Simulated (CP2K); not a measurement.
# CH2AlNO (AlH2(NCO)): MNDO

What is the vertical ionisation energy of CH2AlNO (AlH2(NCO)) at MNDO? 

The results are computed with CP2K 2026.2.

3 further runs of the same task are left out: 3 set aside as unsound or not needed.

## 1. The molecule

The species is CH2AlNO (6 atoms), meant as a singlet with charge 0. As SMILES, `[H][Al]([H])[N]=C=O`. The shape comes from GFN2-xTB, which is rough for such elements, and wasn't checked as a minimum.

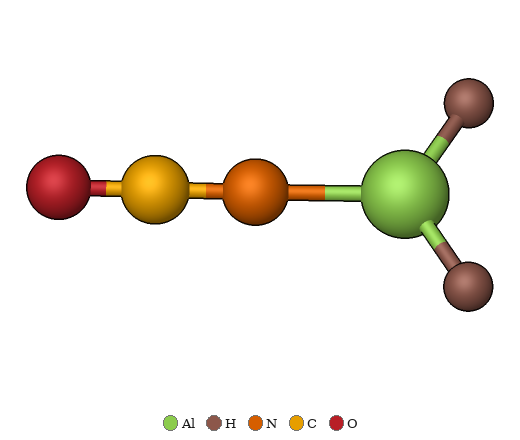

Viewed from a chosen angle; aluminium green, hydrogen brown, nitrogen orange, carbon amber, oxygen red.

## 2. A single-point energy at MNDO

molecule.xyz reads:

```xyz
6

Al     0.616590     1.066920    -0.003070
H      2.150020     1.054150     0.048330
H     -0.154020     2.393280    -0.031630
N     -0.280950    -0.478690    -0.021770
C     -0.878420    -1.518110    -0.004440
O     -1.453220    -2.517550     0.012570
```

job.inp reads:

```
&global
  project_name job
  run_type ENERGY
  print_level MEDIUM
&end
&force_eval
  method QUICKSTEP
  &dft
    charge 0
    multiplicity 1
    &qs
      method MNDO
      eps_default 1.0E-10
      &se
        &coulomb
          cutoff [angstrom] 50
          rc_range [angstrom] 0
        &end
        &exchange
          cutoff [angstrom] 50
          rc_range [angstrom] 0
        &end
      &end
    &end
    ! no periodic images
    &poisson
      periodic NONE
      poisson_solver ANALYTIC
    &end
    &scf
      scf_guess ATOMIC
      eps_scf 1.0E-07
      max_scf 150
      added_mos 2
      &diagonalization
        algorithm STANDARD
      &end
      &mixing
        method DIRECT_P_MIXING
        alpha 0.4
      &end
    &end
    ! extra output
    &print
      &moments
        periodic F
        reference COM
        max_moment 1
      &end
      &mo ON
        energies T
        occupation_numbers T
        ndigits 6
        &each
          qs_scf 0
        &end
        add_last NUMERIC
      &end
      &hirshfeld OFF
      &end
    &end
  &end
  &subsys
    &cell
      abc [angstrom] 19.6 20.9 16.1
      periodic NONE
    &end
    &topology
      coord_file_name molecule.xyz
      coord_file_format XYZ
      &center_coordinates
      &end
    &end
  &end
&end
```

Launch:

```
$ OMP_NUM_THREADS=1 cp2k.psmp -i job.inp -o job.out
```

Output:

```text
CP2K| version string:                                       CP2K version 2026.2
[...]
 GLOBAL| Method name                                                        CP2K
[...]
 GLOBAL| Run type                                                         ENERGY
[...]
                             - Atoms:                                          6
[...]
                             - Spherical basis functions:                     18
[...]
 Number of electrons:                                                         20
[...]
     1 P_Mix/Diag. 0.40E+00    0.0     0.67982544       -21.6677565783 -2.17E+01
[...]
    18 DIIS/Diag.  0.98E-07    0.0     0.00000009       -26.9282952374 -9.59E-14
  *** SCF run converged in    18 steps ***
  Core-core repulsion energy [eV]:                            964.90908979272649
  Core Hamiltonian energy [eV]:                             -1186.55801274782812
  Two-electron integral energy [eV]:                        -1022.21451070427213
  Electronic energy [eV]:                                   -1697.66526809996435
  Total energy [eV]:                                         -732.75617830723763
  Atomic reference energy [eV]:                               732.09101918994611
  Heat of formation [kcal/mol]:                               -15.33893485542683
[...]
 SE_DIPOLE| Moment [Debye]         -0.99389633      -1.71599650       0.00995168
 SE_DIPOLE| Derivative [a.u.]       0.00000000       0.00000000       0.00000000
 ENERGY| Total FORCE_EVAL ( QS ) energy [hartree]            -26.928295237387854
[...]
```

Wall time 0.28 s (1 thread of Arm Neoverse V1, shared host).

## 3. The doublet cation, same level

molecule.xyz is that of step 2.

run.inp reads:

```
&GLOBAL
  PROJECT_NAME run
  RUN_TYPE ENERGY
  PRINT_LEVEL MEDIUM
&END GLOBAL

&FORCE_EVAL
  METHOD QS
  &DFT
    CHARGE 1
    MULTIPLICITY 2
    UNRESTRICTED_KOHN_SHAM T
    &QS
      METHOD MNDO
      EPS_DEFAULT 1.0E-10
      &SE
        &COULOMB
          CUTOFF [angstrom] 50
          RC_RANGE [angstrom] 0
        &END COULOMB
        &EXCHANGE
          CUTOFF [angstrom] 50
          RC_RANGE [angstrom] 0
        &END EXCHANGE
      &END SE
    &END QS
    &POISSON
      PERIODIC NONE
      POISSON_SOLVER ANALYTIC
    &END POISSON
    &SCF
      SCF_GUESS ATOMIC
      EPS_SCF 1.0E-07
      MAX_SCF 100
      &DIAGONALIZATION
        ALGORITHM STANDARD
      &END DIAGONALIZATION
      &MIXING
        METHOD DIRECT_P_MIXING
        ALPHA 0.4
      &END MIXING
    &END SCF
    &PRINT
      &MOMENTS
        PERIODIC F
        REFERENCE COM
        MAX_MOMENT 1
      &END MOMENTS
      &MO ON
        ENERGIES T
        OCCUPATION_NUMBERS T
        NDIGITS 6
        &EACH
          QS_SCF 0
        &END EACH
        ADD_LAST NUMERIC
      &END MO
      &HIRSHFELD OFF
      &END HIRSHFELD
    &END PRINT
  &END DFT
  &SUBSYS
    &CELL
      ABC 19.6 20.9 16.1
      PERIODIC NONE
    &END CELL
    &TOPOLOGY
      COORD_FILE_NAME molecule.xyz
      COORD_FILE_FORMAT XYZ
      &CENTER_COORDINATES
      &END CENTER_COORDINATES
    &END TOPOLOGY
  &END SUBSYS
&END FORCE_EVAL
```

Launch:

```
$ OMP_NUM_THREADS=1 cp2k.psmp run.inp > run.out
```

Output:

```text
CP2K| version string:                                       CP2K version 2026.2
[...]
 GLOBAL| Method name                                                        CP2K
[...]
 GLOBAL| Run type                                                         ENERGY
[...]
                             - Atoms:                                          6
[...]
                             - Spherical basis functions:                     18
[...]
 Number of electrons:                                                         10
[...]
     1 P_Mix/Diag. 0.40E+00    0.0     0.33797414       -21.1945227531 -2.12E+01
[...]
    47 DIIS/Diag.  0.77E-07    0.0     0.00000010       -26.5679482187 -6.75E-14
  *** SCF run converged in    47 steps ***
  Core-core repulsion energy [eV]:                            964.90908979272649
  Core Hamiltonian energy [eV]:                             -1134.12994511386796
  Two-electron integral energy [eV]:                        -1107.45956387675596
  Electronic energy [eV]:                                   -1687.85972705224594
  Total energy [eV]:                                         -722.95063725951945
  Atomic reference energy [eV]:                               732.09101918994611
  Heat of formation [kcal/mol]:                               210.78223140866410
[...]
 SE_DIPOLE| Moment [Debye]         -0.41280530      -0.71191542       0.00644358
 SE_DIPOLE| Derivative [a.u.]       0.00000000       0.00000000       0.00000000
 ENERGY| Total FORCE_EVAL ( QS ) energy [hartree]            -26.567948218676580
[...]
```

It took 0.36 s on 1 thread of Arm Neoverse V1, shared host.

## 4. What came out

At MNDO:

```
                                          quantity           value
                     singlet CH2AlNO: total energy    -26.92830 Eh
                    singlet CH2AlNO: dipole moment          1.98 D
                      singlet CH2AlNO: HOMO energy       -10.24 eV
                      singlet CH2AlNO: LUMO energy         0.08 eV
                    singlet CH2AlNO: HOMO–LUMO gap        10.31 eV
                singlet CH2AlNO: heat of formation  -15.3 kcal/mol
                      doublet cation: total energy    -26.56795 Eh
doublet cation: HOMO energy (highest over α and β)       -15.95 eV
                 doublet cation: heat of formation  210.8 kcal/mol
vertical ionisation energy (to the doublet cation)        9.806 eV
```

Removing an electron at fixed nuclei costs 9.81 eV (226 kcal/mol).
